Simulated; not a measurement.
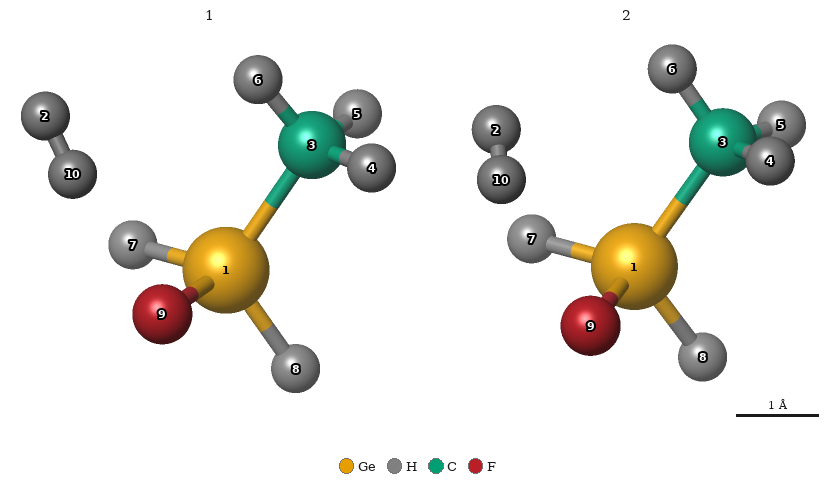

Two geometries of CH₇FGe, drawn at one scale. One is the start of a relaxation, the other its converged end. The picture is a ball-and-stick view, seen at a tilt.

Method: RKS LDA/def2-SVP. Set-up: no spin polarisation; force threshold 0.03 eV/Å; at most 50 steps.

> Which geometry has the lower energy?

Structure 1 is the relaxed one. The run was meant to prepare an end point of a later path (reaction) calculation, from a guessed geometry; whether the relaxed structure still is that end point isn't judged here. After 7 accepted moves (8 points after the start) the energy has fallen by 11.7 kJ/mol. Largest force component: 1.7 eV/Å at the start, 0.011 eV/Å at the end. The line search rejected the trial step at point 5 of the run, counted from 0. The atom that moves furthest after the best rigid fit is H2 (0.63 Å). By element the largest moves are H 0.63 Å, F 0.21 Å, Ge 0.15 Å, C 0.10 Å. Near-neighbour distances that change, for instance: H2–H10 0.731 → 0.786 Å, Ge1–F9 1.713 → 1.750 Å. Among other motions, groups turn about Ge1–C3 by about 20°. Cost: 10 s on 2 threads of Arm Neoverse V1, on a shared host, peak memory 0.13 GiB.
